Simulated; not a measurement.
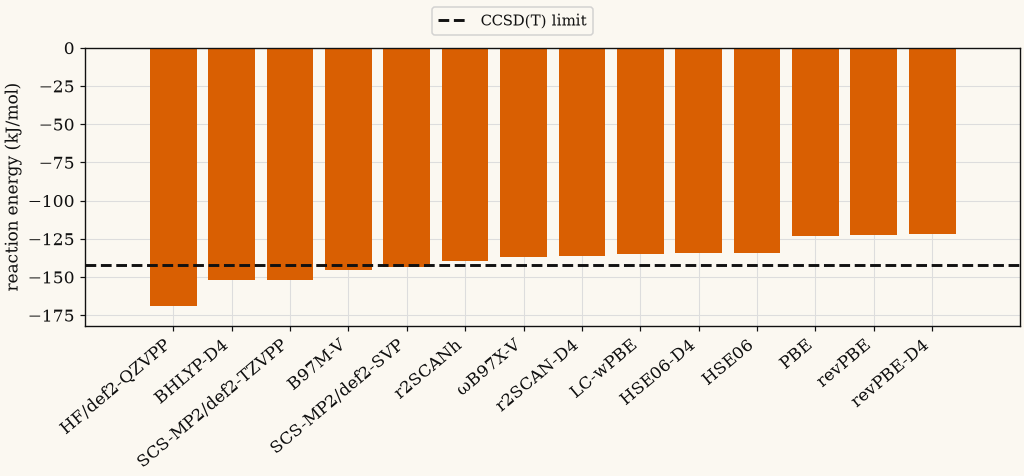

Electronic reaction energy of CH₂ClF₃Si (FC(F)(F)[SiH2]Cl) + BNH₄O (NBO) → BSiNH₅OCl (NBO[SiH2]Cl) + CHF₃ (FC(F)F) (SMILES in brackets) at several levels (functionals in def2-TZVPP unless a basis is named), isolated molecules at PBE0-D4 triple-zeta geometries, minima by their frequencies, no zero-point or thermal terms. The line is frozen-core CCSD(T) at the basis limit (MP2 extrapolated from triple and quadruple zeta, plus CCSD(T) less MP2 in a smaller set). No dispersion term is added to r2SCANh, LC-wPBE, HSE06, PBE and revPBE. The distance of SCS-MP2/def2-TZVPP and SCS-MP2/def2-SVP to the limit includes basis error.

> Which level comes closest to the line (CCSD(T) limit), and which misses most?

Closest SCS-MP2/def2-SVP (−143.5 kJ/mol), against −142.4 kJ/mol; farthest HF/def2-QZVPP (−168.7 kJ/mol).

> What do zero-point energy and temperature add?

Zero-point change 5.7 kJ/mol; at 298.15 K and 1 bar the CCSD(T) limit plus thermal terms gives an enthalpy of reaction of −137.5 and a free energy of −137.9 kJ/mol (harmonic PBE0-D4 modes, ideal gas).

Known limits of this run: one conformer of each flexible molecule.
